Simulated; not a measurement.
```sh
dft run in.yaml --threads 2 --pin off --events-out ev --progress --plain --max-ram 4352MiB
```

```yaml
crystal:
  periodic: [false, false, false]
  atoms:
    - {symbol: C, position_ang: [-0.528838, 1.730359, -0.247138]}
    - {symbol: Si, position_ang: [0.747632, 0.723434, -0.127248]}
    - {symbol: C, position_ang: [1.058825, -1.010797, 0.280088]}
    - {symbol: Si, position_ang: [-0.213054, -2.076162, 0.687935]}
    - {symbol: H, position_ang: [-1.619060, -1.636094, 0.727837]}
    - {symbol: H, position_ang: [-0.927256, 2.709141, -0.453251]}
    - {symbol: H, position_ang: [2.084273, -1.364202, 0.259423]}
    - {symbol: H, position_ang: [0.022274, -3.498872, 1.023959]}
basis:
  gaussian: {orbitals: def2-TZVPP}
hamiltonian: {xc: {name: wB97M-V}}
```

Work out the structure from the coordinates.

The molecule is C2H4Si2. The point group is Cs. All atoms lie on one plane. Coordination: 1 C bent; 1 Si bent; 1 C trigonal planar; 1 Si trigonal planar.

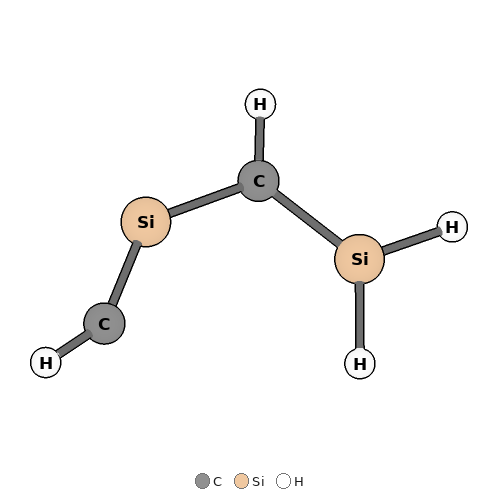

Run time: the wB97M-V/def2-TZVPP run behind this (8 atoms in its input) took 11 s (wall time) on 2 threads of Arm Neoverse V2. The host was shared, so the time is rough. The program was a development build.
